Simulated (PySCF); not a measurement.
**One shape, several levels: BH3Cl− (SMILES [BH3-]Cl)**

Wanted: a comparison of 3 runs (B3LYP/STO-6G, PBE0/STO-6G, r2SCAN/STO-6G) of BH3Cl−. The job is set up through a Python script.

Program for the calculation: PySCF 2.14.0.

9 further runs of the same task are left out: 1 that didn't finish, 8 set aside as unsound or not needed.

## 1. The molecule

BH3Cl−: 5 atoms, total charge -1, spin state singlet. SMILES: `[BH3-]Cl`. The B1–H5 distance was set to 2.174 Å, away from the relaxed value. At this shape a bond of the SMILES string is far longer than usual.

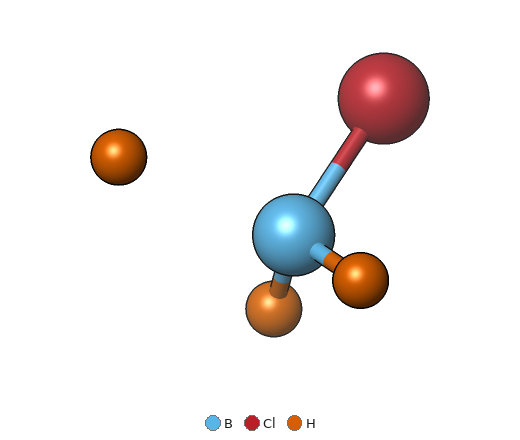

The structure, seen from a chosen angle (boron blue, chlorine red, hydrogen orange).

## 2. A single-point energy at B3LYP/STO-6G (run 1)

job.py

```python
from pyscf import gto, dft

mol = gto.Mole()
mol.atom = '''
B      0.147904    -0.772099    -0.500456
Cl    -0.780346    -0.227779    -2.033356
H      1.288594    -0.978849    -0.839456
H     -0.394586    -1.775579    -0.103656
H      0.000500     0.857390     0.931390
'''
mol.verbose = 3
mol.charge = -1
mol.basis = 'sto-6g'
mol.max_memory = 1860
mol.build()

myscf = dft.RKS(mol, xc='b3lyp')
myscf.grids.level = 5
myscf.conv_tol = 1e-10
myscf.kernel()
if not myscf.converged:
    myscf = myscf.newton().run(myscf.mo_coeff, myscf.mo_occ)

e_tot = myscf.e_tot
print('E(%s) = %.9f' % ('B3LYP', e_tot))
```

The run is started by

```console
$ OMP_NUM_THREADS=1 python job.py
```

What it wrote:

```text
converged SCF energy = -485.065536729004
E(B3LYP) = -485.065536729
```

Run time: 3 s. Hardware: 1 thread of Arm Neoverse V1, shared host; peak memory 0.19 GiB.

## 3. A single-point energy at PBE0/STO-6G (run 2)

start.xyz

```xyz
5

B      0.147904    -0.772099    -0.500456
Cl    -0.780346    -0.227779    -2.033356
H      1.288594    -0.978849    -0.839456
H     -0.394586    -1.775579    -0.103656
H      0.000500     0.857390     0.931390
```

calc.py

```python
from pyscf import gto, dft

mol = gto.M(
    atom='start.xyz',
    basis='sto-6g',
    charge=-1,
    spin=0,
    max_memory=1860,
    verbose=3,
)

mf = dft.RKS(mol, xc='pbe0')
mf.conv_tol = 1e-10
mf.grids.level = 5
mf.kernel()
if not mf.converged:
    mf = mf.newton().run(mf.mo_coeff, mf.mo_occ)

e_tot = mf.e_tot
print('Final energy', e_tot)
```

The run is started by

```console
$ OMP_NUM_THREADS=1 python calc.py
```

What it wrote:

```text
converged SCF energy = -484.872544825758
Final energy -484.8725448257577
```

Run time: 2.8 s. Hardware: 1 thread of Arm Neoverse V1, shared host; peak memory 0.19 GiB.

## 4. The energy at r2SCAN/STO-6G (run 3)

input.xyz

```xyz
5
BClH3
B      0.147904    -0.772099    -0.500456
Cl    -0.780346    -0.227779    -2.033356
H      1.288594    -0.978849    -0.839456
H     -0.394586    -1.775579    -0.103656
H      0.000500     0.857390     0.931390
```

run.py

```python
from pyscf import gto, dft

system = gto.Mole()
system.atom = 'input.xyz'
system.basis = 'sto-6g'
system.max_memory = 1860
system.spin = 0
system.verbose = 4
system.charge = -1
system.build()

calc0 = dft.RKS(system, xc='r2scan')
calc0.conv_tol = 1e-10
calc0.grids.level = 5
calc0.kernel()
if not calc0.converged:
    calc0 = calc0.newton().run(calc0.mo_coeff, calc0.mo_occ)

e_tot = calc0.e_tot
print('Final energy', e_tot)
```

The run is started by

```console
$ OMP_NUM_THREADS=1 python run.py
```

What it wrote:

```text
PySCF version 2.14.0

[... 72 lines left out ...]
converged SCF energy = -485.03524819951
Final energy -485.03524819950997
```

Run time: 3.9 s. Hardware: 1 thread of Arm Neoverse V1, shared host; peak memory 0.19 GiB.

## 5. The series

```
run          level  energy (Eh)  HOMO energy (eV)  LUMO energy (eV)  HOMO–LUMO gap (eV)  wall time
  1   B3LYP/STO-6G  -485.065537              3.12              9.60                6.48        3 s
  2    PBE0/STO-6G  -484.872545              2.99              9.96                6.97      2.8 s
  3  r2SCAN/STO-6G  -485.035248              3.84              9.00                5.16      3.9 s
```

## 6. Results

| quantity | value |
| --- | --- |
| run 3: total energy | -485.03525 Eh |
| run 3: HOMO energy | 3.84 eV |
| run 3: LUMO energy | 9.00 eV |
| run 3: HOMO–LUMO gap (to an unbound level, set by the basis) | 5.16 eV |

The HOMO–LUMO gap runs from 5.16 eV (r2SCAN/STO-6G) to 6.97 eV (PBE0/STO-6G). The empty levels of an anion lie above zero and hang on the basis. Totals of different functionals can't be ranked against each other. In runs 1, 2, 3 the HOMO lies above zero, so the outermost electron may be held by the basis alone. In runs 1, 2, 3 the basis is minimal, so the values are rough. All runs together took 9.7 s, the longest 3.9 s.
